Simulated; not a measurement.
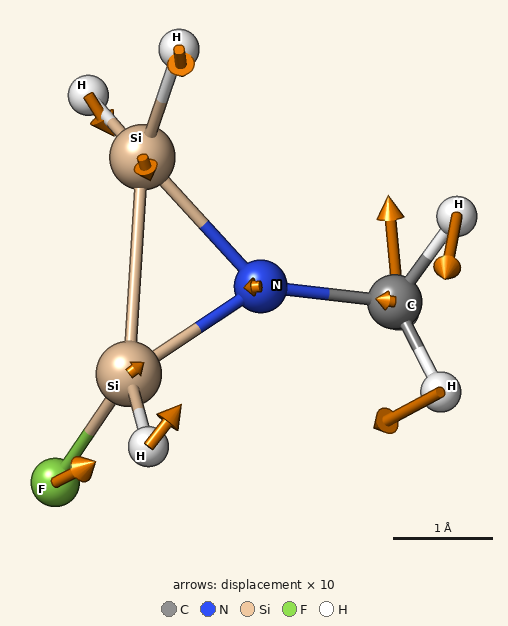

A relaxation of CH6FNSi2. The starting structure is drawn; orange arrows show the displacements, magnified 10 times. The two geometries are superimposed by the best rigid fit.

Style: ball-and-stick. Shown at a tilt.

The start comes from PBE-D4/def2-SVP.

These are results of RKS PBE0-D4/def2-TZVP, not measurements.

Input file:
```yaml
crystal:
  periodic: [false, false, false]
  atoms:
    - {symbol: C, position_ang: [-1.270212, 0.624536, -0.755777]}
    - {symbol: N, position_ang: [-0.141190, 0.047757, -0.052284]}
    - {symbol: Si, position_ang: [1.288887, -0.955493, -0.426688]}
    - {symbol: Si, position_ang: [0.588810, -0.065206, 1.515610]}
    - {symbol: F, position_ang: [1.209458, 1.307146, 2.178282]}
    - {symbol: H, position_ang: [-1.002256, 1.576334, -1.266293]}
    - {symbol: H, position_ang: [-2.103699, 0.842496, -0.055470]}
    - {symbol: H, position_ang: [-1.655908, -0.072671, -1.530029]}
    - {symbol: H, position_ang: [2.357291, -0.336740, -1.292764]}
    - {symbol: H, position_ang: [1.003908, -2.351437, -0.925022]}
    - {symbol: H, position_ang: [-0.209689, -0.673823, 2.631135]}
basis:
  gaussian: {orbitals: def2-TZVP}
hamiltonian: {xc: pbe0, dispersion: d4}
relax: {f_tol: 0.005, max_steps: 150}
```

**Which element moves most?**

Hydrogen: up to 0.12 Å, against 0.07 Å for fluorine.

**What happened in the run?**

The energy falls by 8.76 kJ/mol in 10 geometry steps. The largest force component goes from 1.1 to 0.0016 eV/Å. The largest moves after the best rigid fit, 0.12 Å, are those of H6 and H8. By element the largest moves are H 0.12 Å, F 0.07 Å, Si 0.03 Å, C 0.02 Å, N 0.02 Å. Near-neighbour distances that change, for instance: Si4–F5 1.646 → 1.601 Å, N2–Si3 1.787 → 1.750 Å, Si3–Si4 2.248 → 2.216 Å, N2–Si4 1.733 → 1.703 Å.

Cost: a run of the PBE0-D4/def2-TZVP relaxation behind this (11 atoms in its input) needed 42 s of wall time on 4 threads of Arm Neoverse V1. Command: `dft run in.yaml --threads 4 --pin off --events-out ev --progress --plain --max-ram 10444MiB`. The host was shared, and the program was a development build.
